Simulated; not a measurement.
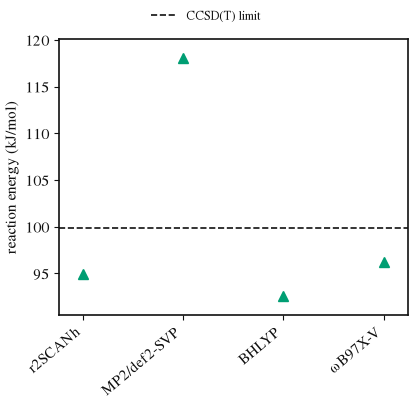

Electronic reaction energy of CH₇B₂FOSi (BBO[SiH](C)F) + H₂ ([H][H]) → B₂H₄ (BB) + CH₅FOSi (C[SiH](O)F) (SMILES in brackets) at several levels (functionals in def2-TZVPP unless a basis is named), isolated molecules at PBE0-D4 triple-zeta geometries, minima by their frequencies, no zero-point or thermal terms. The line is frozen-core CCSD(T) at the basis limit (MP2 extrapolated from triple and quadruple zeta, plus CCSD(T) less MP2 in a smaller set). No dispersion term is added to r2SCANh and BHLYP. The distance of MP2/def2-SVP to the limit includes basis error.

**What range do the values span, the line included?**

From 92.6 kJ/mol (BHLYP) to 118.0 kJ/mol (MP2/def2-SVP).

**Give the values.**

| level | kJ/mol | less CCSD(T) limit |
| --- | --- | --- |
| r2SCANh | 94.9 | −4.9 |
| MP2/def2-SVP | 118.0 | 18.2 |
| BHLYP | 92.6 | −7.3 |
| ωB97X-V | 96.2 | −3.6 |
| CCSD(T) limit | 99.8 | 0.0 |

Note: one conformer of each flexible molecule.
